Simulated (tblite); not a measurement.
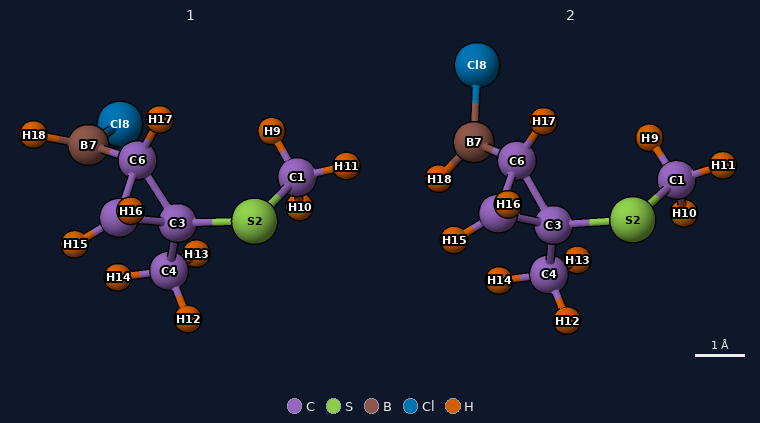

Two geometries of C$_{5}$H$_{10}$BClS, drawn at one scale. One is the start of a relaxation, the other its converged end. A ball-and-stick model, seen face on.

Method: GFN2-xTB geometry optimisation, gas phase (tblite). 

> Which of the two is the end point?

Structure 2 is the relaxed one. The largest move after the best rigid fit is that of the Cl atom, 1.62 Å. By element the largest moves are Cl 1.62 Å, H 1.37 Å, B 0.16 Å, C 0.14 Å, S 0.08 Å. Among the contacts that change: B–Cl 1.839 → 1.702 Å, C–C 1.535 → 1.481 Å, B–C 1.597 → 1.545 Å, C–C 1.545 → 1.506 Å. Bond angles that change, for instance: H–C–H 121.4° → 114.2°, C–C–B 115.2° → 122.4°, C–C–C 114.8° → 120.8°. Groups turn about B–C by about 80°. Over 109 geometry steps the energy falls by 15.2 kcal/mol.

Time and hardware: the GFN2-xTB geometry optimisation behind this (18 atoms in its input) took 1.6 s on one thread of Arm Neoverse N1, with a peak memory of 0.18 GiB. The host was shared with other jobs, which can slow a run.
